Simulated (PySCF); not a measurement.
## Electronic structure of C7H9O (SMILES C=C[C](C)/C=C\C=O) (doublet) in real space

Input

```
{"job": {"kind": "epr", "basis": "pcH-1"}, "charge": 0, "multiplicity": 2}
C     -1.743671     1.536051     0.396904
C     -0.714985     0.880735    -0.167289
C     -0.392332    -0.492838     0.049637
C     -1.397469    -1.373734     0.719145
C      0.792396    -1.060713    -0.419913
C      1.955402    -0.425449    -0.797380
C      2.346076     0.917908    -0.465648
O      3.301879     1.498570    -0.944424
H     -1.943590     2.565467     0.157828
H     -2.392336     1.079806     1.124165
H     -0.091346     1.410036    -0.875135
H     -1.518664    -1.074670     1.761044
H     -1.084284    -2.414165     0.699432
H     -2.371119    -1.287591     0.237882
H      0.798356    -2.143523    -0.496280
H      2.708740    -1.003281    -1.316612
H      1.739949     1.399420     0.326732
```

Command:

```sh
OMP_NUM_THREADS=1 python probes_run.py task.json out
```

Geometry: GFN2-xTB.

Theory: PySCF 2.14.0, density-fitted response routines, UKS B3LYP, pcH-1 on C H O, non-relativistic, mean-field spin-orbit, GIAO.

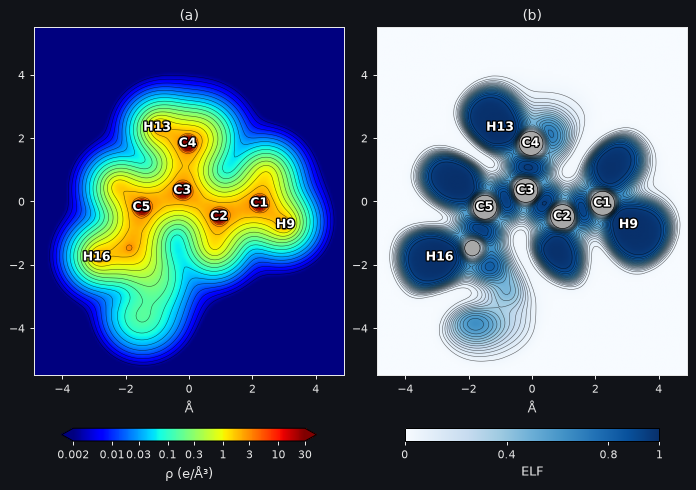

Figure 1. (a) total electron density; (b) electron localisation function on the plane of atoms C4, C3 and C5. Grey discs cover the atomic cores in the ELF map.

Question: What does the map show?

Answer: Atoms in the plane: C and H.
C–C (1.34 Å): ρ is about 2.3 e/Å³ halfway; the ELF peaks at about 0.95 between the atoms; a multiple bond.
C–H (1.08 Å): ρ at the midpoint is about 2.1 e/Å³; the ELF climbs to about 1 towards the hydrogen, as it does in any bond to H (an ordinary covalent bond to hydrogen).
C–C (1.40 Å): ρ at the midpoint is about 2.1 e/Å³; the ELF peaks at about 0.95 between the atoms (a covalent bond).
C–C (1.43 Å): ρ at the midpoint is about 2 e/Å³; the ELF peaks at about 0.95 between the atoms (a covalent bond).
C–C (1.49 Å): the density is about 1.7 e/Å³ at the midpoint; the ELF peaks at about 0.95 between the atoms (localised, covalent bonding).

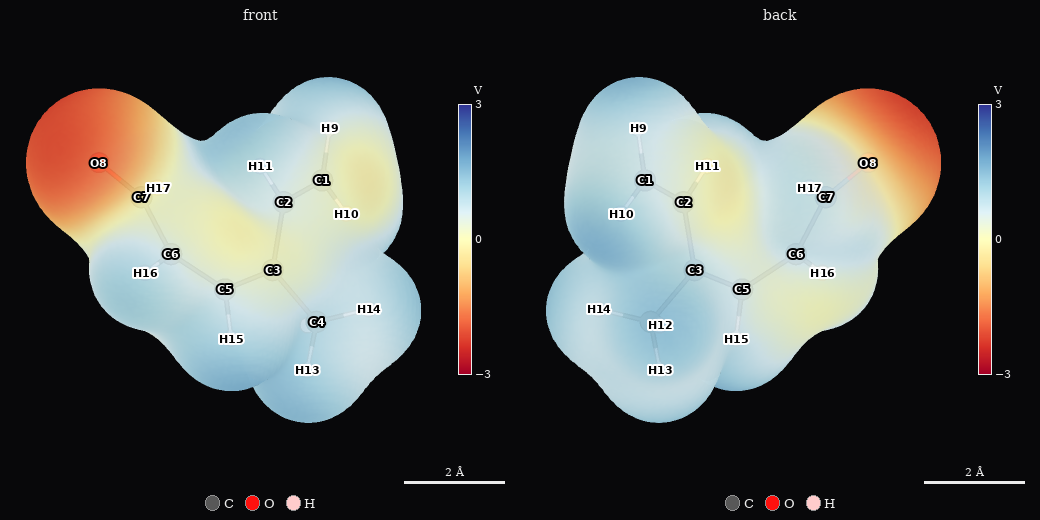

Figure 2. The molecular electrostatic potential painted on the density surface at 0.004 e/bohr³, seen from the front and from behind; red is negative and blue positive.

Question: Which sites attract a positive test charge, and which a negative one?

Answer: A positive charge is drawn to the negative regions and a negative charge to the positive ones. The most negative region (about −2.1 V) lies over O8, the most positive (about +1.6 V) over H10 and H15. O8 is a likely acceptor of a hydrogen bond.

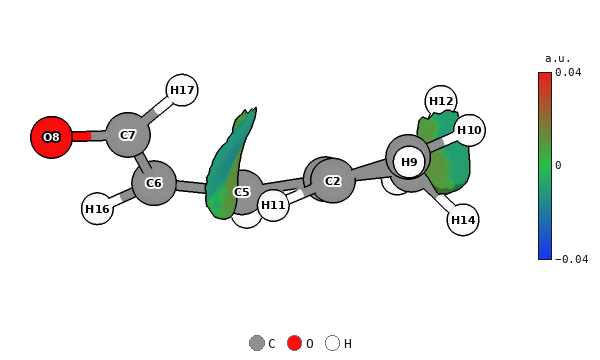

Figure 3. Non-covalent interaction (NCI) plot: the surface where the reduced density gradient is 0.5, for densities under 0.05 a.u., coloured by sign(λ₂)ρ; seen from one side.

Question: What holds or crowds the atoms apart from the covalent bonds?

Answer: Between C4 and C3 on one side and C1 and H10 on the other: a weak contact, attractive (blue-green) on one side and crowded (olive to red) on the other; between H17 and C7 on one side and H11 and C2 on the other: a weak contact, attractive (blue-green) on one side and crowded (olive to red) on the other.

Cost: the PySCF run behind this (17 atoms in its input) took 2.1 min of wall time on one thread of Arm Neoverse N1, with a peak memory of 1 GiB. The host was shared with other jobs, which can slow a run.
